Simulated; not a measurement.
Geometry relaxation of C3H4F2

C3H4F2, computed with RKS PBE-D4/def2-SVP.

It belongs to a series of runs on one base structure; here: end point B relaxed. Figures and captions count atoms from 1; the log counts them from 0 in places.

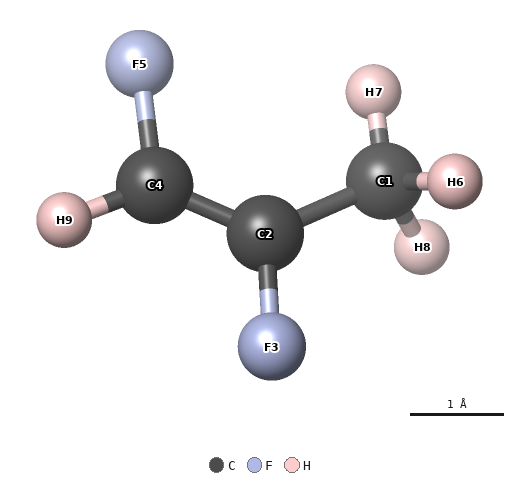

*The structure as given in the input (ball-and-stick view, seen at a tilt; atoms are numbered from 1 in the order of the input).*

Bond lengths as drawn: C–C 1.30 to 1.49 Å, C–F 1.32 to 1.42 Å and C–H 1.04 to 1.14 Å.

### Input file
```yaml
crystal:
  periodic: [false, false, false]
  atoms:
    - { symbol: C, position_ang: [-0.0658, -0.9485, -0.6915] }
    - { symbol: C, position_ang: [0.4945, 0.1882, 0.101] }
    - { symbol: F, position_ang: [0.06855, 1.39468, -0.24216] }
    - { symbol: C, position_ang: [1.35871, 0.17313, 1.07414] }
    - { symbol: F, position_ang: [1.85136, -1.07885, 1.519] }
    - { symbol: H, position_ang: [-1.2049, -0.9121, -0.6142] }
    - { symbol: H, position_ang: [0.3035, -1.8687, -0.37] }
    - { symbol: H, position_ang: [0.1758, -0.7561, -1.7668] }
    - { symbol: H, position_ang: [1.84367, 0.95546, 1.64981] }
basis:
  gaussian: { orbitals: def2-SVP }
hamiltonian:
  xc: pbe
  dispersion: d4
relax:
  f_tol: 0.015
  max_steps: 40
output:
  orbitals: {}
```

Hardware: 1 thread of Arm Neoverse N1, 24 GiB of memory available, shared host.

Launched with:
```bash
dft run input.yaml --threads 1 --pin off --max-ram 2048MiB --backend cpu --events-out ev --progress --plain --runs-dir out
```

### Output
```
The last accepted step is kept in [file] (removed where the run ends without a failure and the disk answers)
Engine: dft, aarch64-unknown-linux-gnu
Functional definition: PBE
  parameter kappa = 0.804
  parameter beta = 0.06672455060314922
  exchange = pbe_x(kappa = kappa, mu = beta*pi^2/3)
  correlation = pbe_c(beta = beta)
1002 factors; their error is unknown
mean field evaluation 1: about -8586.8593 eV, gradient 5.0e1 eV
mean field evaluation 2: about -8583.3928 eV, gradient 5.9e1 eV
mean field evaluation 4: about -8592.9157 eV, gradient 4.0e0 eV
mean field evaluation 8: about -8592.9384 eV, gradient 1.8e-1 eV
mean field evaluation 16: about -8592.8776 eV, gradient 1.6e-4 eV
mean field -8592.87761754 eV, -315.7824279829 hartree, gradient 6.5e-5 eV, S^2 0.000000; 0 other end points of the search recorded, 0 dependent functions left out
the calculation of the forces begins
reference -8592.87764221 eV, -315.7824288894 hartree; 20, 20 occupied and 70, 70 virtual orbitals, 1002 factors
relax step   1: F+E_penalty+E_count = -8593.01067769 eV  Δ(F+E_penalty+E_count) = +0.000e0 eV  max|allowed force component| = 2.990e0 eV/Å  Δτ_max = 0.0000 Å  (28 SCF iters, accepted)
these checks for a lower state are left out or cut short: starts, cluster_reference, orbital_swaps, neighbouring_geometries, increment
1002 factors; their error is unknown
mean field -8593.12089231 eV, -315.7913681660 hartree, gradient 2.6e-5 eV, S^2 0.000000; 0 other end points of the search recorded, 0 dependent functions left out
the calculation of the forces begins
reference -8593.12091709 eV, -315.7913690765 hartree; 20, 20 occupied and 70, 70 virtual orbitals, 1002 factors
relax step   2: F+E_penalty+E_count = -8593.25355561 eV  Δ(F+E_penalty+E_count) = -2.429e-1 eV  max|allowed force component| = 1.862e0 eV/Å  Δτ_max = 0.0443 Å  (31 SCF iters, accepted)
these checks for a lower state are left out or cut short: starts, cluster_reference, orbital_swaps, neighbouring_geometries, increment
1002 factors; their error is unknown
mean field evaluation 32: about -8593.1867 eV, gradient 2.7e-5 eV
mean field -8593.18669444 eV, -315.7937863496 hartree, gradient 2.7e-5 eV, S^2 0.000000; 0 other end points of the search recorded, 0 dependent functions left out
the calculation of the forces begins
reference -8593.18671914 eV, -315.7937872571 hartree; 20, 20 occupied and 70, 70 virtual orbitals, 1002 factors
relax step   3: F+E_penalty+E_count = -8593.31949739 eV  Δ(F+E_penalty+E_count) = -6.594e-2 eV  max|allowed force component| = 2.307e-1 eV/Å  Δτ_max = 0.0337 Å  (31 SCF iters, accepted)
these checks for a lower state are left out or cut short: starts, cluster_reference, orbital_swaps, neighbouring_geometries, increment
1002 factors; their error is unknown
mean field -8593.19137920 eV, -315.7939585112 hartree, gradient 2.7e-5 eV, S^2 0.000000; 0 other end points of the search recorded, 0 dependent functions left out
the calculation of the forces begins
reference -8593.19140377 eV, -315.7939594143 hartree; 20, 20 occupied and 70, 70 virtual orbitals, 1002 factors
relax step   4: F+E_penalty+E_count = -8593.32422551 eV  Δ(F+E_penalty+E_count) = -4.728e-3 eV  max|allowed force component| = 1.467e-1 eV/Å  Δτ_max = 0.0295 Å  (31 SCF iters, accepted)
these checks for a lower state are left out or cut short: starts, cluster_reference, orbital_swaps, neighbouring_geometries, increment
1002 factors; their error is unknown
mean field -8593.19303776 eV, -315.7940194621 hartree, gradient 2.7e-5 eV, S^2 0.000000; 0 other end points of the search recorded, 0 dependent functions left out
the calculation of the forces begins
reference -8593.19306233 eV, -315.7940203651 hartree; 20, 20 occupied and 70, 70 virtual orbitals, 1002 factors
relax step   5: F+E_penalty+E_count = -8593.32573026 eV  Δ(F+E_penalty+E_count) = -1.505e-3 eV  max|allowed force component| = 4.684e-2 eV/Å  Δτ_max = 0.0131 Å  (31 SCF iters, accepted)
these checks for a lower state are left out or cut short: starts, cluster_reference, orbital_swaps, neighbouring_geometries, increment
1002 factors; their error is unknown
mean field -8593.19318642 eV, -315.7940249254 hartree, gradient 2.7e-5 eV, S^2 0.000000; 0 other end points of the search recorded, 0 dependent functions left out
the calculation of the forces begins
reference -8593.19321098 eV, -315.7940258281 hartree; 20, 20 occupied and 70, 70 virtual orbitals, 1002 factors
relax step   6: F+E_penalty+E_count = -8593.32583369 eV  Δ(F+E_penalty+E_count) = -1.034e-4 eV  max|allowed force component| = 3.913e-2 eV/Å  Δτ_max = 0.0082 Å  (32 SCF iters, accepted)
these checks for a lower state are left out or cut short: starts, cluster_reference, orbital_swaps, neighbouring_geometries, increment
1002 factors; their error is unknown
mean field -8593.19324590 eV, -315.7940271111 hartree, gradient 2.7e-5 eV, S^2 0.000000; 0 other end points of the search recorded, 0 dependent functions left out
the calculation of the forces begins
reference -8593.19327047 eV, -315.7940280142 hartree; 20, 20 occupied and 70, 70 virtual orbitals, 1002 factors
relax step   7: F+E_penalty+E_count = -8593.32590722 eV  Δ(F+E_penalty+E_count) = -7.353e-5 eV  max|allowed force component| = 1.155e-2 eV/Å  Δτ_max = 0.0041 Å  (32 SCF iters, accepted)
1002 factors; their error is unknown
mean field evaluation 64: about -8583.7043 eV, gradient 5.9e1 eV
```

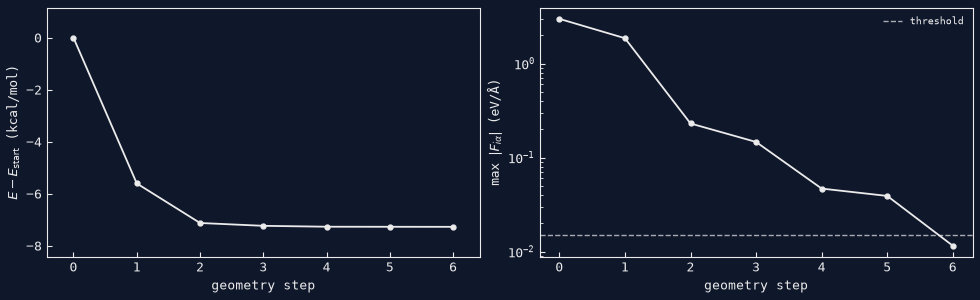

*Progress of the relaxation, step by step (the first geometry is step 0 here and step 1 in the log).*

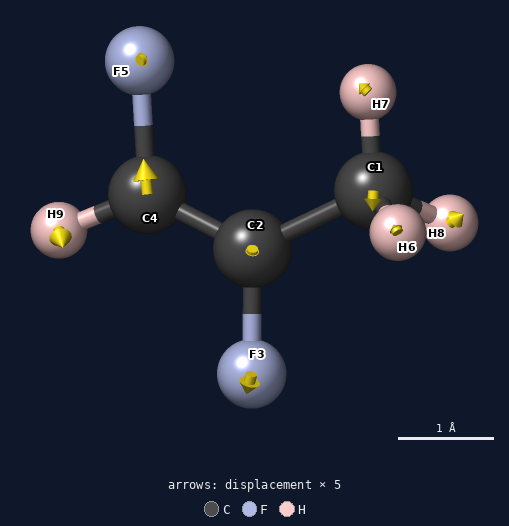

*The starting structure with the displacements as yellow arrows, magnified 5 times (ball-and-stick view, seen at a tilt). The two geometries are laid on each other by the best rigid fit.*

The largest move after the best rigid fit is that of C4, 0.077 Å. Largest moves by element: C 0.077 Å, H 0.058 Å, F 0.051 Å. Distances before and after: C4–F5 1.417 → 1.347 Å, C1–H7 1.042 → 1.105 Å, C2–C4 1.302 → 1.346 Å, C1–H6 1.142 → 1.110 Å. Among the angles that change: C2–C4–H9 133.2° → 123.8°, F5–C4–H9 108.4° → 115.0°, C2–C1–H8 107.3° → 110.7°. After 6 geometry steps the energy has fallen by 7.27 kcal/mol. Largest force component: 3 eV/Å at the start, 0.012 eV/Å at the end. (Atoms are counted from 1 in the order of the input.)

```
mean field -8593.19324590 eV, -315.7940271111 hartree, gradient 2.8e-5 eV, S^2 0.000000; 1 other end points of the search recorded, 0 dependent functions left out
the calculation of the forces begins
reference -8593.19327047 eV, -315.7940280142 hartree; 20, 20 occupied and 70, 70 virtual orbitals, 1002 factors
Total energy: -8593.32593180 eV, -315.7989032281 hartree
Atom 0 at    -0.082031    -0.908838    -0.699964 Å, force     0.004585     0.011444     0.006399 eV/Å
Atom 1 at     0.501882     0.205601     0.093311 Å, force    -0.000655     0.001202     0.000758 eV/Å
Atom 2 at     0.076662     1.443669    -0.252289 Å, force    -0.002212    -0.005928    -0.003819 eV/Å
Atom 3 at     1.391911     0.109003     1.099082 Å, force    -0.008029    -0.011554    -0.009920 eV/Å
Atom 4 at     1.862624    -1.087611     1.501531 Å, force     0.002336     0.000109     0.002415 eV/Å
Atom 5 at    -1.188244    -0.921775    -0.604755 Å, force    -0.001834     0.000686     0.000071 eV/Å
Atom 6 at     0.318756    -1.877588    -0.350053 Å, force     0.001573    -0.001606     0.000805 eV/Å
Atom 7 at     0.154812    -0.789877    -1.778243 Å, force    -0.000223    -0.000148    -0.002431 eV/Å
Atom 8 at     1.789019     0.974636     1.650670 Å, force     0.004459     0.005794     0.005721 eV/Å
Dipole moment:    -0.067789    -0.077510    -0.086286 e Å
```

### Trajectory as extended XYZ (Å, eV, eV/Å), 7 frames, from step=1 to step=7
```
9
Properties=species:S:1:pos:R:3:forces:R:3 step=1 energy=-8593.01068
C    -0.0658   -0.9485   -0.6915   -1.6810   2.7220  -0.7921
C     0.4945    0.1882    0.1010   -1.2073  -0.4388  -1.3831
F     0.0685    1.3947   -0.2422   -0.7454   1.2369  -0.7678
C     1.3587    0.1731    1.0741    2.6744  -2.9903   2.6780
F     1.8514   -1.0789    1.5190   -0.5872   1.3447  -0.5849
H    -1.2049   -0.9121   -0.6142    0.9066  -0.1821  -0.0478
H     0.3035   -1.8687   -0.3700    0.8474  -2.1150   0.7075
H     0.1758   -0.7561   -1.7668   -0.0411  -0.2479   0.2189
H     1.8437    0.9555    1.6498   -0.1665   0.6706  -0.0287
9
Properties=species:S:1:pos:R:3:forces:R:3 step=2 energy=-8593.25356
C    -0.0768   -0.9281   -0.6949   -0.4585   0.8211  -0.2375
C     0.4959    0.2027    0.0886   -0.1878   0.0505  -0.1859
F     0.0643    1.4233   -0.2679   -0.2911   0.4235  -0.2694
C     1.3799    0.1537    1.0871    1.0071  -1.8616   0.9425
F     1.8650   -1.0846    1.4926   -0.4177   0.9393  -0.3524
H    -1.1932   -0.9134   -0.6129    0.2772  -0.0760   0.0171
H     0.3094   -1.8829   -0.3489    0.2261  -0.5228   0.1743
H     0.1594   -0.7787   -1.7727    0.0126  -0.1318   0.0765
H     1.8216    0.9553    1.6882   -0.1679   0.3579  -0.1651
9
Properties=species:S:1:pos:R:3:forces:R:3 step=3 energy=-8593.31950
C    -0.0782   -0.9093   -0.6980    0.0833  -0.0629   0.0217
C     0.4969    0.2125    0.0886    0.0750   0.2307   0.0899
F     0.0572    1.4442   -0.2654    0.0387  -0.0308   0.0158
C     1.3902    0.1226    1.0950   -0.0427  -0.1817  -0.0280
F     1.8418   -1.0869    1.4841    0.0717  -0.0918   0.0384
H    -1.1814   -0.9221   -0.6022   -0.0959  -0.0195   0.0013
H     0.3265   -1.8753   -0.3396   -0.0248   0.0498  -0.0290
H     0.1574   -0.7953   -1.7772    0.0092  -0.0016   0.0053
H     1.8150    0.9568    1.6740   -0.1145   0.1079  -0.1153
9
Properties=species:S:1:pos:R:3:forces:R:3 step=4 energy=-8593.32423
C    -0.0789   -0.9083   -0.6958    0.0459  -0.0066  -0.0641
C     0.5025    0.2126    0.0879   -0.1272  -0.0073  -0.0370
F     0.0691    1.4479   -0.2558    0.0131  -0.0115  -0.0050
C     1.3856    0.1107    1.0950    0.1467  -0.0305   0.0951
F     1.8593   -1.0882    1.4856   -0.0017  -0.0684   0.0128
H    -1.1834   -0.9189   -0.6042   -0.0646  -0.0033   0.0103
H     0.3208   -1.8755   -0.3370   -0.0075   0.0395  -0.0191
H     0.1596   -0.7950   -1.7745   -0.0009  -0.0232  -0.0077
H     1.7908    0.9620    1.6580   -0.0038   0.1113   0.0147
9
Properties=species:S:1:pos:R:3:forces:R:3 step=5 energy=-8593.32573
C    -0.0815   -0.9072   -0.6993   -0.0067  -0.0153   0.0096
C     0.4994    0.2085    0.0944    0.0185  -0.0468  -0.0458
F     0.0745    1.4450   -0.2538   -0.0014   0.0183   0.0135
C     1.3924    0.1087    1.0969    0.0029  -0.0027   0.0403
F     1.8614   -1.0900    1.4984   -0.0133   0.0309  -0.0183
H    -1.1878   -0.9221   -0.6054   -0.0021  -0.0009  -0.0008
H     0.3209   -1.8744   -0.3463   -0.0062  -0.0004   0.0002
H     0.1562   -0.7932   -1.7781    0.0038   0.0162   0.0051
H     1.7899    0.9720    1.6523    0.0045   0.0008  -0.0039
9
Properties=species:S:1:pos:R:3:forces:R:3 step=6 energy=-8593.32583
C    -0.0820   -0.9087   -0.7000   -0.0047  -0.0150  -0.0039
C     0.5018    0.2039    0.0935    0.0111   0.0176   0.0060
F     0.0758    1.4414   -0.2536    0.0048  -0.0020   0.0070
C     1.3921    0.1081    1.0990    0.0181   0.0391   0.0303
F     1.8652   -1.0863    1.5044   -0.0081  -0.0107  -0.0113
H    -1.1878   -0.9196   -0.6050   -0.0159  -0.0042   0.0011
H     0.3171   -1.8787   -0.3521    0.0046  -0.0058   0.0050
H     0.1544   -0.7883   -1.7778    0.0041  -0.0001  -0.0149
H     1.7888    0.9753    1.6508   -0.0139  -0.0190  -0.0193
9
Properties=species:S:1:pos:R:3:forces:R:3 step=7 energy=-8593.32591
C    -0.0820   -0.9088   -0.7000    0.0046   0.0114   0.0064
C     0.5019    0.2056    0.0933   -0.0007   0.0012   0.0008
F     0.0767    1.4437   -0.2523   -0.0022  -0.0059  -0.0038
C     1.3919    0.1090    1.0991   -0.0080  -0.0116  -0.0099
F     1.8626   -1.0876    1.5015    0.0023   0.0001   0.0024
H    -1.1882   -0.9218   -0.6048   -0.0018   0.0007   0.0001
H     0.3188   -1.8776   -0.3501    0.0016  -0.0016   0.0008
H     0.1548   -0.7899   -1.7782   -0.0002  -0.0001  -0.0024
H     1.7890    0.9746    1.6507    0.0045   0.0058   0.0057
```

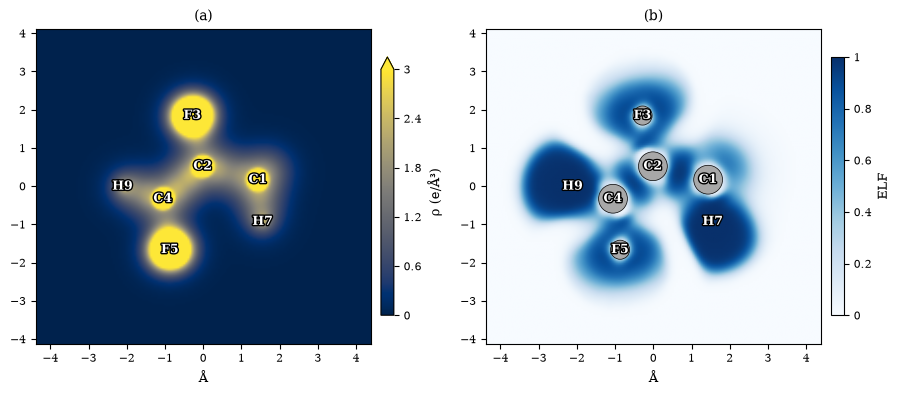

*(a) total electron density; (b) ELF on the plane of atoms C2, C4 and H9. Grey discs, where drawn, cover atomic cores.*

Atoms in the plane: C, F and H. C–C (1.35 Å): ρ at the midpoint is about 2.3 e/Å³; the ELF peaks at about 0.90 between the atoms; a double or triple bond.

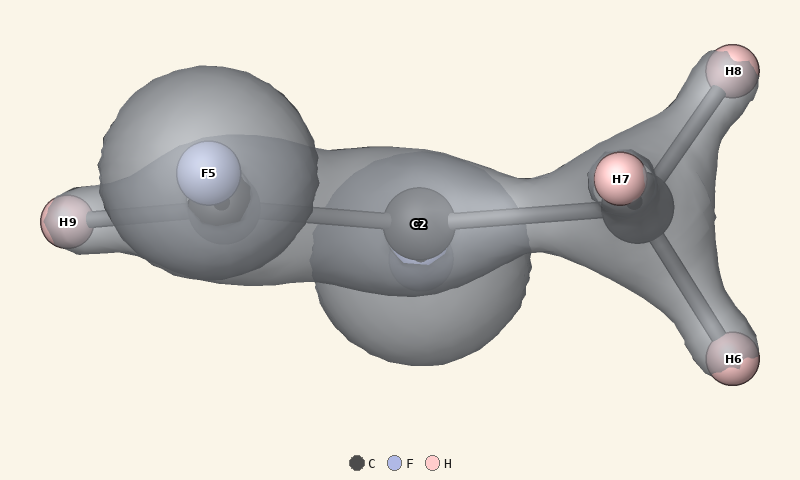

*Isosurface of the total electron density at 1.5 e/Å³ (grey), seen from the side.*

At this value the surface is in one piece. On the grid the lowest density along these lines, outside the cores, is 2.3 e/Å³ (C–C, 1.35 Å), 1.7 e/Å³ (C–F, 1.35 Å), 1.8 e/Å³ (C–H, 1.10 Å) and 1.7 e/Å³ (C–C, 1.49 Å).

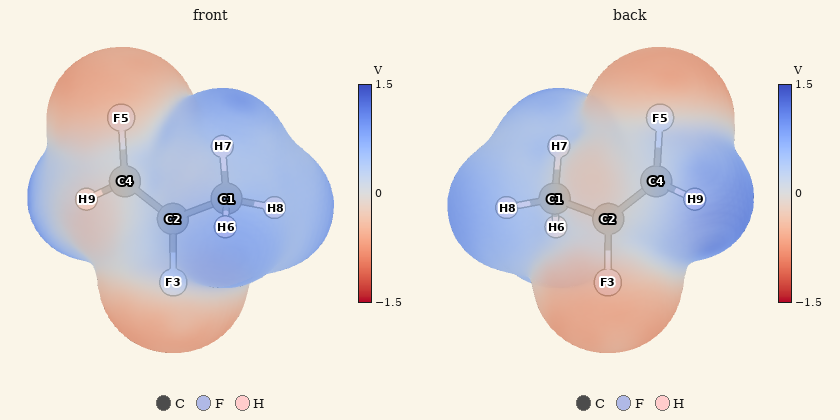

*The electrostatic potential painted on the density surface at 0.002 e/bohr³, seen at a tilt and from behind; red is negative and blue positive.*

### Results in brief

```csv
quantity,value
outcome,converged
total energy,−8593.3259 eV
mean-field energy,−8593.1933 eV
largest force (length of the vector) at the end,0.017 eV/Å
wall time,32 s
peak memory,0.11 GiB
```
